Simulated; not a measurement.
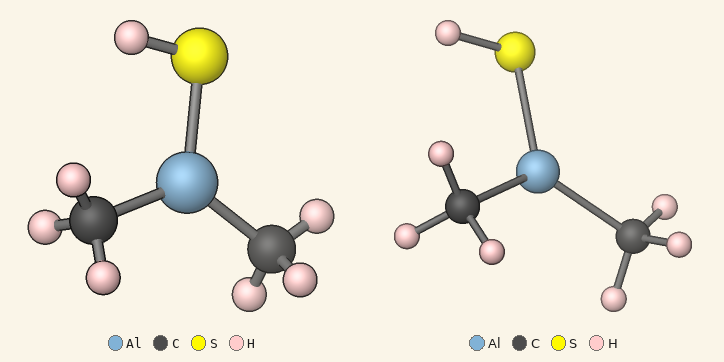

The same structure drawn twice, from different directions.

Computed geometry: PBE0-D4/def2-TZVP optimisation.

**What is the molecular formula?**

C₂H₇AlS, 11 atoms: 2 carbon, 7 hydrogen, 1 aluminium and 1 sulfur.

**How many bonds of each kind are drawn?**

6 C–H, 2 C–Al, 1 Al–S, 1 S–H. Sticks follow a distance rule.

The parts below concern this one geometry. Atoms keep their numbers from picture to picture.

**Shape**

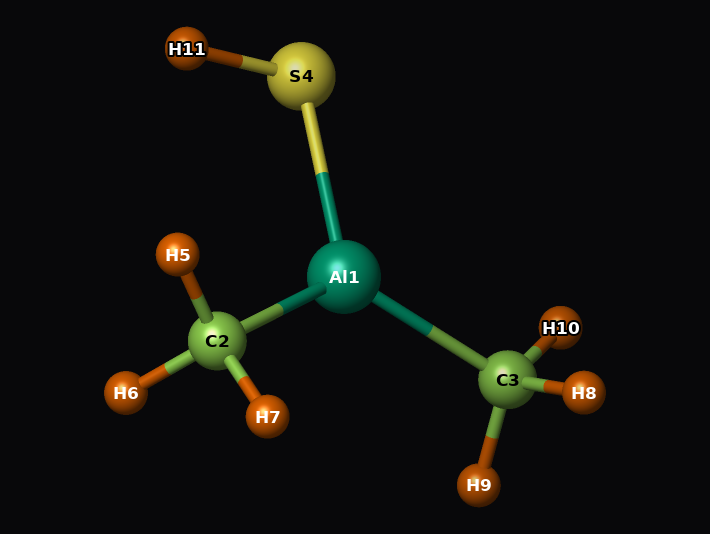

The atoms are numbered.

Give the bond lengths.

```
  bond  length (Å)
Al1–C2       1.950
Al1–C3       1.947
Al1–S4       2.196
 C2–H5       1.093
 C2–H6       1.096
 C2–H7       1.093
 C3–H8       1.095
 C3–H9       1.095
C3–H10       1.092
S4–H11       1.344
```

**Dipole moment**

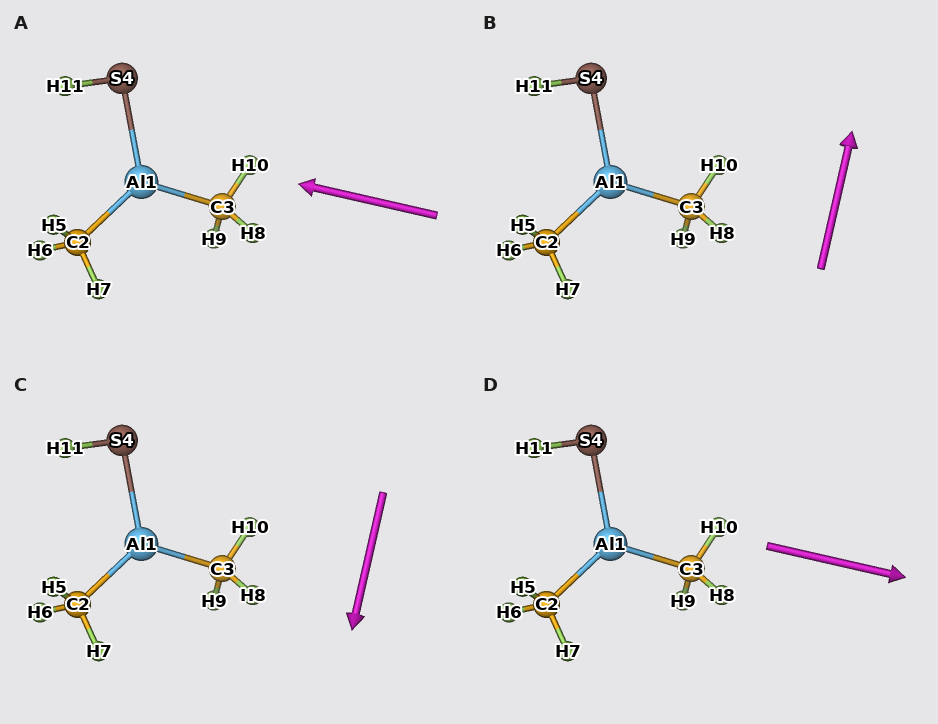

The same molecule four times, each with an arrow. Properties computed with RKS PBE0-D4/def2-TZVP.

**Which arrow points along the dipole moment, from the negative to the positive end?**

C. The dipole moment is 1.69 D; it points from the side of S4 to the side of H7 (the outermost atoms at the two ends).

**Vibrations**

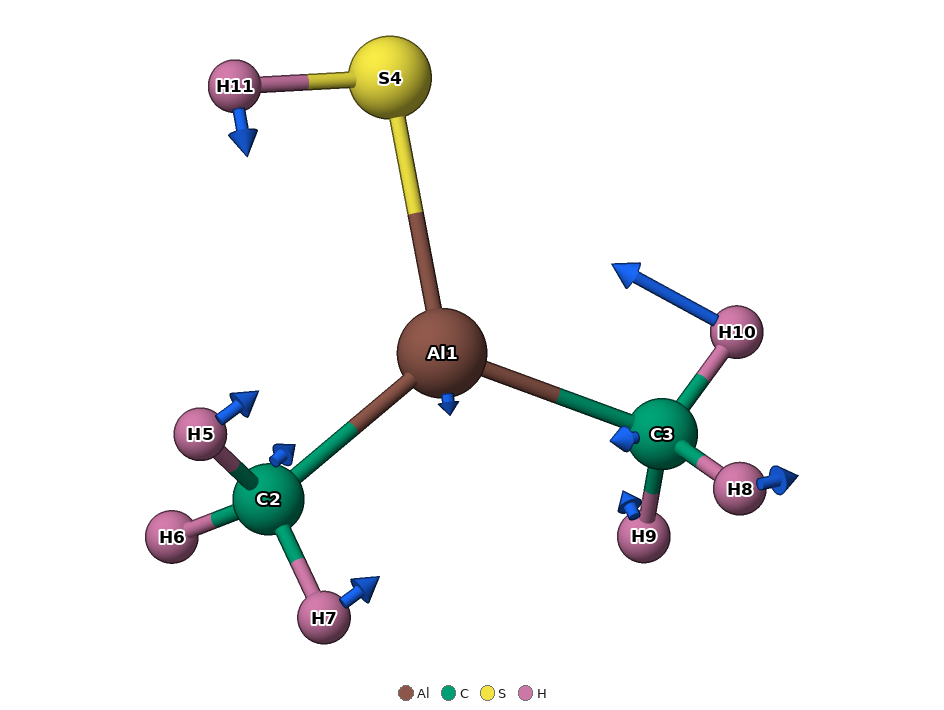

The arrows show one normal mode. Harmonic vibrations computed with RKS PBE0-D4/def2-TZVP at a stationary point of the same level.

**At what wavenumber does it lie?**

609 cm⁻¹; it is mode 10 of 27 counted from the lowest.

**Charges**

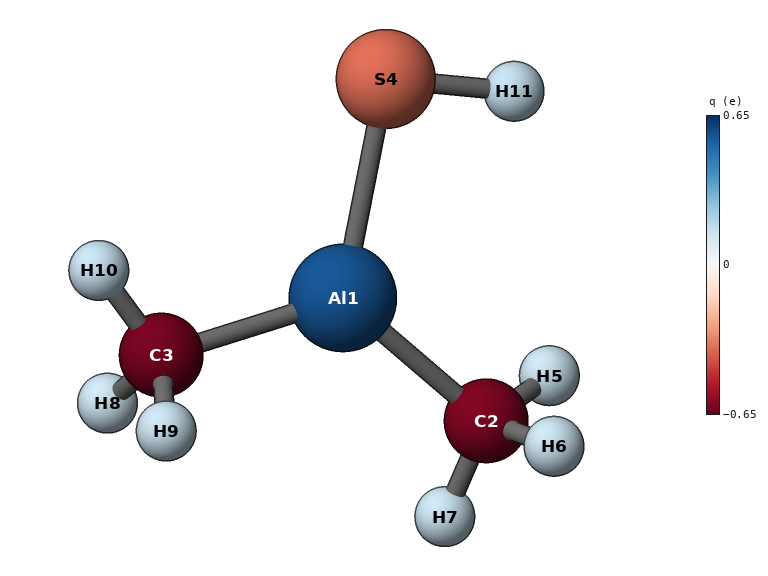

Atoms are coloured by their Mulliken charges. Properties computed with RKS PBE0-D4/def2-TZVP.

**Which atom carries the highest charge (most positive or least negative)?**

Al1 (0.56 e).

**And the lowest?**

C3 (−0.62 e).

Give the Mulliken charges atom by atom.

```tsv
atom	value (e)
Al1	0.56
C2	−0.61
C3	−0.62
S4	−0.36
H5	0.14
H6	0.15
H7	0.15
H8	0.14
H9	0.14
H10	0.15
H11	0.16
```

Mulliken values depend strongly on the basis set and can even reverse the polarity of a bond.

Wall time of the runs with 11 atoms in the input: PBE0-D4/def2-TZVP relaxation, 58 s; PBE0-D4/def2-TZVP vibrational analysis, 1.8 min. They ran on 4 threads of Arm Neoverse V1. Launch command: `dft run in.yaml --threads 4 --pin off --events-out ev --progress --plain --max-ram 9574MiB`. The times give a sense of scale, and aren't a controlled comparison. The hosts were shared with other jobs. The program was a development build.
